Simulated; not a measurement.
System: Sb₂PtSe₂, space group R3m (No. 160), 5 atoms in the cell.

```cif
data_structure
_symmetry_space_group_name_H-M 'P 1'
_symmetry_Int_Tables_number 1
_cell_length_a 3.9553
_cell_length_b 3.9553
_cell_length_c 9.7289
_cell_angle_alpha 101.729
_cell_angle_beta 101.729
_cell_angle_gamma 60.000
_cell_volume 128.13
loop_
_atom_site_label
_atom_site_type_symbol
_atom_site_fract_x
_atom_site_fract_y
_atom_site_fract_z
_atom_site_occupancy
Sb1 Sb 0.39000 0.39000 0.17000 1
Sb2 Sb 0.59880 0.59880 0.79640 1
Pt1 Pt 0.20800 0.20800 0.62400 1
Se1 Se 0.77900 0.77900 0.33700 1
Se2 Se 0.99510 0.99510 0.98530 1
```

DFT with PBE, PAW plane waves, no spin polarisation, 10×10×4 k mesh, 420 eV cutoff, Fermi-Dirac smearing of 0.076 eV.

Predict the main features of the band structure and density of states. The path is H0–L–Γ–S0.

A metal: bands cross the Fermi level along this path. The last band that the electron count would fill rises to 0.04 eV above the Fermi level between L and Γ, leaving holes there, and the next band dips to 0.19 eV below it at L, holding electrons: an overlap of 0.23 eV, small enough to call it a semimetal. Bands cross the Fermi level on H0–L and L–Γ, and not on Γ–S0. At H0 the nearest levels lie 0.67 eV below and 0.57 eV above the Fermi level.

The structure was built from a prototype or by substitution, so it need not be a known phase. The atoms aren't at rest in this cell (largest force 2.7 eV/Å), so the relaxed material can differ. Spin-orbit coupling is left out, which matters for Pt.

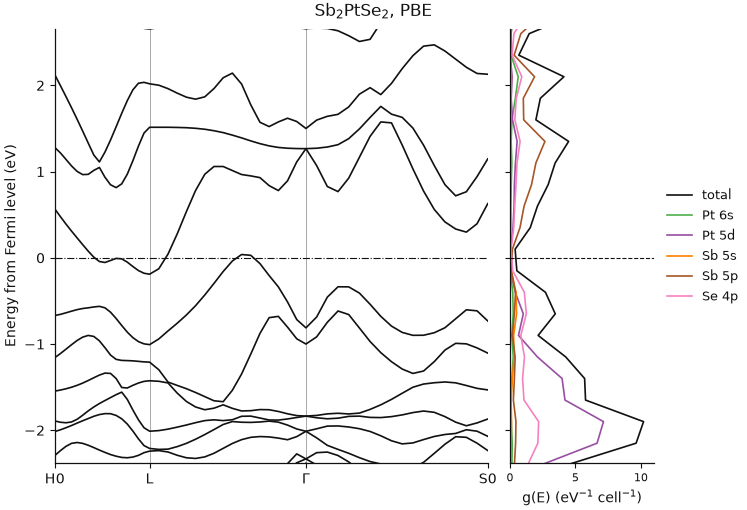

Band structure and density of states. Energies are counted from the Fermi level. The partial curves are projected on Löwdin-orthogonalised atomic shells.

The run behind this (5 atoms in its input) took 2.6 min (wall time) on one thread (processor not recorded). The program was a development build.
